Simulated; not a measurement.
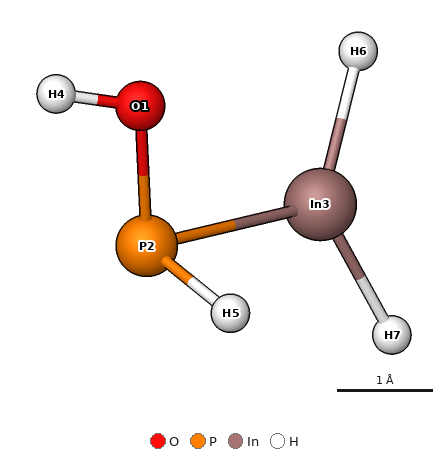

Figure 1. The input geometry (ball-and-stick view, seen at a tilt; atoms are numbered from 1 in the order of the input). Sticks mark near contacts. Bond lengths as drawn: H–In 1.72 to 1.73 Å, H–O 0.96 Å, H–P 1.43 Å, In–P 2.50 Å and O–P 1.67 Å.

# Run report: InPH4O, geometry relaxation (part 1 of 2)

System: InPH4O, SMILES O[PH][InH2].
Method: HF/3-21G, RHF.

The geometry comes from this level: PBE0-D4/def2-TZVP. Figures and captions count atoms from 1; the log counts them from 0 in places.

### Input file
```yaml
crystal:
  periodic: [false, false, false]
  atoms:
    - {symbol: O, position_ang: [-1.844500, 0.146900, 0.079200]}
    - {symbol: P, position_ang: [-0.622800, -0.370000, -0.935500]}
    - {symbol: In, position_ang: [1.396900, 0.365900, 0.345900]}
    - {symbol: H, position_ang: [-2.634300, 0.311800, -0.441900]}
    - {symbol: H, position_ang: [-0.483700, -1.722100, -0.492200]}
    - {symbol: H, position_ang: [1.278200, 1.623200, 1.518000]}
    - {symbol: H, position_ang: [2.910100, -0.355700, -0.073500]}
basis:
  gaussian:
    orbitals: 3-21G.json
hamiltonian:
  xc: hf
relax:
  f_tol: 0.002
output: {orbitals: {seedname: orbitals}}
```

Run as:
```bash
dft run job.yaml --threads 1 --pin off --max-ram 3480MiB --events-out events.jsonl --progress --plain --runs-dir runs
```

### Log
```
The last accepted step is kept in runs//last_step.txt (removed where the run ends without a failure and the disk answers)
Functional definition: HF
  name "HF"
  exchange = exact_x
  correlation = 0
775 factors; integrals over basis functions are off by at most 3.5e-4 eV
mean field evaluation 1: about -166826.2581 eV, gradient 2.7e1 eV
mean field evaluation 2: about -166826.4145 eV, gradient 2.7e1 eV
mean field evaluation 4: about -166827.9457 eV, gradient 2.0e0 eV
mean field evaluation 8: about -166827.9677 eV, gradient 7.4e-2 eV
mean field -166827.96777551 eV, -6130.8147356919 hartree, gradient 1.5e-5 eV, S^2 0.000000; 0 other end points of the search recorded, 0 dependent functions left out
the calculation of the forces begins
reference -166827.96777551 eV, -6130.8147356919 hartree; 38, 38 occupied and 25, 25 virtual orbitals, 775 factors
relax step   1: F+E_penalty+E_count = -166827.96777551 eV  Δ(F+E_penalty+E_count) = +0.000e0 eV  max|allowed force component| = 1.359e0 eV/Å  Δτ_max = 0.0000 Å  (33 SCF iters, accepted)
these checks for a lower state are left out or cut short: starts, cluster_reference, orbital_swaps, neighbouring_geometries, increment
775 factors; integrals over basis functions are off by at most 3.6e-4 eV
mean field evaluation 16: about -166828.0824 eV, gradient 3.2e-3 eV
mean field -166828.08244767 eV, -6130.8189498160 hartree, gradient 6.9e-6 eV, S^2 0.000000; 0 other end points of the search recorded, 0 dependent functions left out
[... from here on the field's lines of each further geometry are left out, up to the last ...]
relax step   2: F+E_penalty+E_count = -166828.08244767 eV  Δ(F+E_penalty+E_count) = -1.147e-1 eV  max|allowed force component| = 1.010e0 eV/Å  Δτ_max = 0.1946 Å  (35 SCF iters, accepted)
relax step   3: F+E_penalty+E_count = -166828.12587602 eV  Δ(F+E_penalty+E_count) = -4.343e-2 eV  max|allowed force component| = 2.362e-1 eV/Å  Δτ_max = 0.0820 Å  (36 SCF iters, accepted)
relax step   4: F+E_penalty+E_count = -166828.13239611 eV  Δ(F+E_penalty+E_count) = -6.520e-3 eV  max|allowed force component| = 1.773e-1 eV/Å  Δτ_max = 0.1736 Å  (34 SCF iters, accepted)
relax step   5: F+E_penalty+E_count = -166828.14847138 eV  Δ(F+E_penalty+E_count) = -1.608e-2 eV  max|allowed force component| = 1.608e-1 eV/Å  Δτ_max = 0.0913 Å  (35 SCF iters, accepted)
relax step   6: F+E_penalty+E_count = -166828.15081051 eV  Δ(F+E_penalty+E_count) = -2.339e-3 eV  max|allowed force component| = 4.283e-1 eV/Å  Δτ_max = 0.0881 Å  (36 SCF iters, accepted)
relax step   7: F+E_penalty+E_count = -166828.15365940 eV  Δ(F+E_penalty+E_count) = -2.849e-3 eV  max|allowed force component| = 1.155e-1 eV/Å  Δτ_max = 0.0160 Å  (36 SCF iters, accepted)
relax step   8: F+E_penalty+E_count = -166828.15512084 eV  Δ(F+E_penalty+E_count) = -1.461e-3 eV  max|allowed force component| = 1.818e-2 eV/Å  Δτ_max = 0.0443 Å  (37 SCF iters, accepted)
relax step   9: F+E_penalty+E_count = -166828.15598565 eV  Δ(F+E_penalty+E_count) = -8.648e-4 eV  max|allowed force component| = 1.551e-1 eV/Å  Δτ_max = 0.1199 Å  (35 SCF iters, accepted)
relax step  10: F+E_penalty+E_count = -166828.15723055 eV  Δ(F+E_penalty+E_count) = -1.245e-3 eV  max|allowed force component| = 7.152e-2 eV/Å  Δτ_max = 0.0503 Å  (36 SCF iters, accepted)
relax step  11: F+E_penalty+E_count = -166828.15948589 eV  Δ(F+E_penalty+E_count) = -2.255e-3 eV  max|allowed force component| = 1.859e-1 eV/Å  Δτ_max = 0.0910 Å  (36 SCF iters, accepted)
relax step  12: F+E_penalty+E_count = -166828.16873626 eV  Δ(F+E_penalty+E_count) = -9.250e-3 eV  max|allowed force component| = 5.177e-1 eV/Å  Δτ_max = 0.1960 Å  (36 SCF iters, accepted)
relax step  13: F+E_penalty+E_count = -166828.21749523 eV  Δ(F+E_penalty+E_count) = -4.876e-2 eV  max|allowed force component| = 8.298e-1 eV/Å  Δτ_max = 0.1945 Å  (35 SCF iters, accepted)
relax step  14: F+E_penalty+E_count = -166828.36061928 eV  Δ(F+E_penalty+E_count) = -1.431e-1 eV  max|allowed force component| = 7.879e-1 eV/Å  Δτ_max = 0.1936 Å  (34 SCF iters, accepted)
relax step  15: F+E_penalty+E_count = -166828.56898517 eV  Δ(F+E_penalty+E_count) = -2.084e-1 eV  max|allowed force component| = 8.227e-1 eV/Å  Δτ_max = 0.1936 Å  (35 SCF iters, accepted)
relax step  16: F+E_penalty+E_count = -166828.70439562 eV  Δ(F+E_penalty+E_count) = -1.354e-1 eV  max|allowed force component| = 6.427e-1 eV/Å  Δτ_max = 0.1949 Å  (36 SCF iters, accepted)
relax step  17: F+E_penalty+E_count = -166828.70874637 eV  Δ(F+E_penalty+E_count) = -4.351e-3 eV  max|allowed force component| = 1.100e0 eV/Å  Δτ_max = 0.1782 Å  (36 SCF iters, accepted)
relax step  18: F+E_penalty+E_count = -166828.74122672 eV  Δ(F+E_penalty+E_count) = -3.248e-2 eV  max|allowed force component| = 7.977e-1 eV/Å  Δτ_max = 0.1701 Å  (36 SCF iters, accepted)
relax step  19: F+E_penalty+E_count = -166828.69033775 eV  Δ(F+E_penalty+E_count) = +5.089e-2 eV  max|allowed force component| = 8.572e-1 eV/Å  Δτ_max = 0.1107 Å  (37 SCF iters, rejected (line search))
relax step  20: F+E_penalty+E_count = -166828.75158471 eV  Δ(F+E_penalty+E_count) = -1.036e-2 eV  max|allowed force component| = 1.648e-1 eV/Å  Δτ_max = 0.0347 Å  (36 SCF iters, accepted)
relax step  21: F+E_penalty+E_count = -166828.74990013 eV  Δ(F+E_penalty+E_count) = +1.685e-3 eV  max|allowed force component| = 2.011e-1 eV/Å  Δτ_max = 0.0469 Å  (35 SCF iters, rejected (line search))
relax step  22: F+E_penalty+E_count = -166828.75242097 eV  Δ(F+E_penalty+E_count) = -8.363e-4 eV  max|allowed force component| = 2.691e-2 eV/Å  Δτ_max = 0.0119 Å  (37 SCF iters, accepted)
relax step  23: F+E_penalty+E_count = -166828.75244044 eV  Δ(F+E_penalty+E_count) = -1.948e-5 eV  max|allowed force component| = 1.140e-2 eV/Å  Δτ_max = 0.0052 Å  (37 SCF iters, accepted)
the calculation of the forces begins
reference -166828.75245390 eV, -6130.8435720910 hartree; 38, 38 occupied and 25, 25 virtual orbitals, 781 factors
relax step  24: F+E_penalty+E_count = -166828.75245390 eV  Δ(F+E_penalty+E_count) = -1.346e-5 eV  max|allowed force component| = 1.061e-3 eV/Å  Δτ_max = 0.0021 Å  (37 SCF iters, accepted)
781 factors; integrals over basis functions are off by at most 3.9e-4 eV
mean field evaluation 224: about -166828.7525 eV, gradient 1.1e-2 eV
```

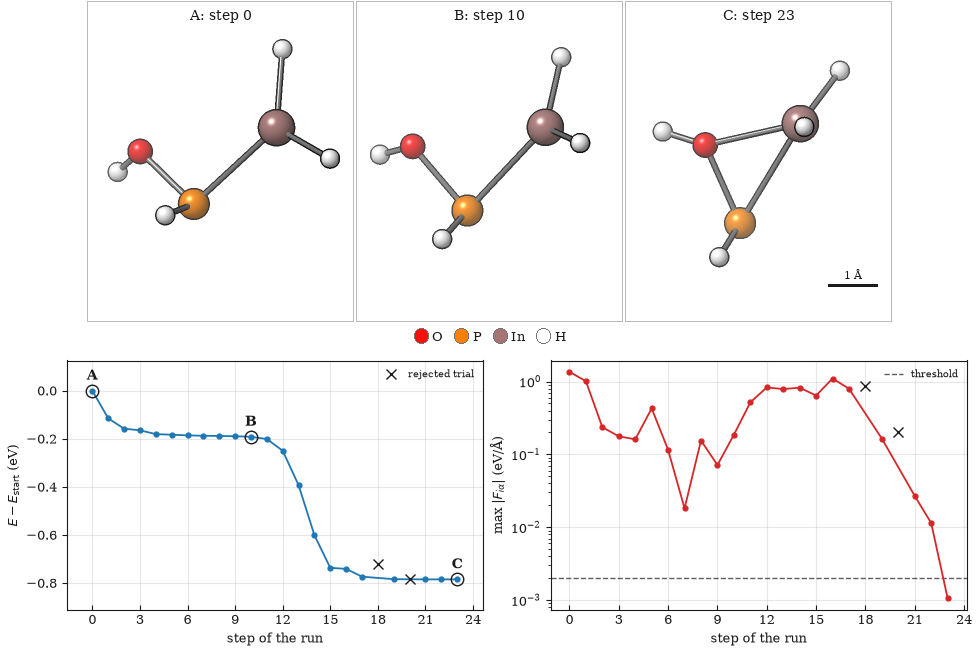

Figure 2. Frames of the relaxation (ball-and-stick view, seen at a tilt) above the curves, on which the letters mark them (the first geometry is step 0 here and step 1 in the log).

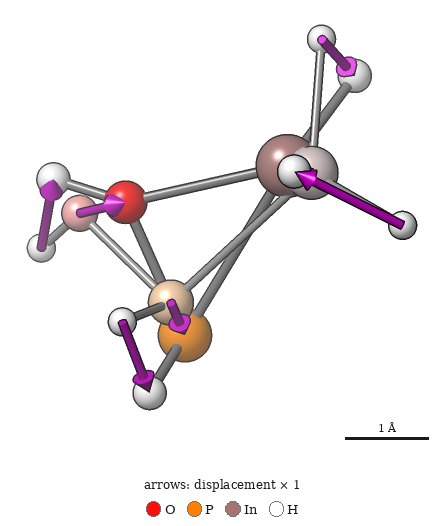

Figure 3. Start (faint) and end (solid) with the displacements as pink arrows, at true length (ball-and-stick view, seen at a tilt). The two geometries are laid on each other by the best rigid fit. After 23 geometry steps the energy has fallen by 0.785 eV. The largest force component goes from 1.4 to 0.0011 eV/Å. The line search rejected the trial steps at points 18, 20 (counted from 0) and went back. The atom that moves furthest after the best rigid fit is H7 (1.50 Å). By element the largest moves are H 1.50 Å, O 0.88 Å, P 0.64 Å, In 0.40 Å. Distances before and after: O1–In3 3.260 → 2.115 Å, P2–In3 2.503 → 2.665 Å, O1–P2 1.670 → 1.830 Å, In3–H6 1.723 → 1.761 Å. New bonds form: O1–In3 (3.26 → 2.12 Å). Among the angles that change: O1–P2–In3 100.9° → 52.2°, P2–O1–H4 109.0° → 121.8°, H6–In3–H7 122.0° → 129.6°. (Atoms are counted from 1 in the order of the input.)

```
mean field -166828.75245390 eV, -6130.8435720910 hartree, gradient 6.1e-6 eV, S^2 0.000000; 1 other end points of the search recorded, 0 dependent functions left out
the calculation of the forces begins
reference -166828.75245390 eV, -6130.8435720910 hartree; 38, 38 occupied and 25, 25 virtual orbitals, 781 factors
Total energy: -166828.75245390 eV, -6130.8435720910 hartree
Atom 0 at    -1.023043    -0.064207     0.293779 Å, force    -0.000647    -0.000125    -0.000386 eV/Å
Atom 1 at    -0.732510    -0.120405    -1.511688 Å, force    -0.000039    -0.001003     0.000375 eV/Å
Atom 2 at     1.018540     0.477422     0.406002 Å, force    -0.000018    -0.000077     0.001010 eV/Å
Atom 3 at    -1.909777    -0.090476     0.665018 Å, force     0.000672     0.000378    -0.000268 eV/Å
Atom 4 at    -0.529500    -1.534487    -1.564379 Å, force     0.000159     0.001061     0.000209 eV/Å
Atom 5 at     1.190427     2.202305     0.716610 Å, force    -0.000263    -0.000025    -0.000369 eV/Å
Atom 6 at     1.985763    -0.870153     0.994657 Å, force     0.000136    -0.000209    -0.000571 eV/Å
Dipole moment:    -0.115660    -0.073711     0.350185 e Å
```

### Trajectory as extended XYZ (Å, eV, eV/Å), 24 frames, from step=1 to step=24
```
7
Properties=species:S:1:pos:R:3:forces:R:3 step=1 energy=-166827.96778
O    -1.8445    0.1469    0.0792   -1.2961   0.6933   0.8976
P    -0.6228   -0.3700   -0.9355    1.2645  -1.1357  -1.3591
In    1.3969    0.3659    0.3459    0.2054   0.2820   0.1637
H    -2.6343    0.3118   -0.4419   -0.5316   0.1615   0.2614
H    -0.4837   -1.7221   -0.4922   -0.0914  -0.1363  -0.2313
H     1.2782    1.6232    1.5180   -0.0463   0.4286   0.4061
H     2.9101   -0.3557   -0.0735    0.4955  -0.2933  -0.1385
7
Properties=species:S:1:pos:R:3:forces:R:3 step=2 energy=-166828.08245
O    -1.8302    0.1726    0.0714   -0.6766   0.2054   0.3493
P    -0.6351   -0.4586   -0.9708    1.0102  -0.1391  -0.3937
In    1.4456    0.4496    0.3651   -0.1200  -0.3863  -0.0362
H    -2.6608    0.3266   -0.3995   -0.0632   0.0475   0.1737
H    -0.5961   -1.8431   -0.5950    0.0306   0.2014   0.0885
H     1.2959    1.7329    1.5968    0.0159  -0.1610  -0.2793
H     2.9807   -0.3800   -0.0681   -0.1969   0.2323   0.0977
7
Properties=species:S:1:pos:R:3:forces:R:3 step=3 energy=-166828.12588
O    -1.8802    0.1718    0.0733   -0.0508   0.0598   0.1532
P    -0.6230   -0.4023   -0.9609    0.2362  -0.1983  -0.1745
In    1.4539    0.3848    0.3669   -0.0510   0.0607   0.0443
H    -2.7124    0.2975   -0.4028    0.0075   0.0166   0.0436
H    -0.5506   -1.7788   -0.5724   -0.0572   0.0667  -0.0480
H     1.3024    1.7001    1.5384    0.0157  -0.0256  -0.0418
H     3.0098   -0.3731   -0.0424   -0.1004   0.0201   0.0232
7
Properties=species:S:1:pos:R:3:forces:R:3 step=4 energy=-166828.13240
O    -1.8620    0.0436    0.1355    0.0739   0.1137  -0.0090
P    -0.6239   -0.3758   -1.0074    0.0638  -0.0340   0.1079
In    1.4076    0.4120    0.3872    0.0502  -0.0453  -0.0781
H    -2.6670    0.3287   -0.3115   -0.1773   0.0161   0.0388
H    -0.5259   -1.7686   -0.7301    0.0580  -0.0287  -0.0771
H     1.3515    1.8193    1.4479   -0.0936  -0.0020  -0.0106
H     2.9196   -0.4591    0.0784    0.0251  -0.0198   0.0282
7
Properties=species:S:1:pos:R:3:forces:R:3 step=5 energy=-166828.14847
O    -1.8239    0.0864    0.1542    0.1608  -0.0226   0.1048
P    -0.6198   -0.3550   -1.0172   -0.0272   0.0526  -0.0713
In    1.4255    0.3932    0.3676   -0.0350   0.0017   0.0155
H    -2.6757    0.2963   -0.2455   -0.0962   0.0120  -0.0677
H    -0.5342   -1.7582   -0.7931   -0.0085  -0.0347   0.0192
H     1.2843    1.8252    1.3864   -0.0150   0.0072  -0.0049
H     2.9437   -0.4878    0.1476    0.0211  -0.0163   0.0043
7
Properties=species:S:1:pos:R:3:forces:R:3 step=6 energy=-166828.15081
O    -1.7741    0.0860    0.1848   -0.3419   0.0457  -0.1528
P    -0.6210   -0.3358   -1.0502   -0.0745   0.0500  -0.0554
In    1.4172    0.3871    0.3527    0.0218   0.0120   0.0485
H    -2.6593    0.2861   -0.1723    0.4283  -0.1056   0.1361
H    -0.5305   -1.7460   -0.8638   -0.0283  -0.0052   0.0343
H     1.2370    1.8504    1.3237    0.0201  -0.0170  -0.0185
H     2.9306   -0.5278    0.2251   -0.0255   0.0202   0.0079
```

Run time: the run behind this (7 atoms in its input) took 32 s of wall time on one thread of Arm Neoverse V2. The host was shared, and the program was a development build.
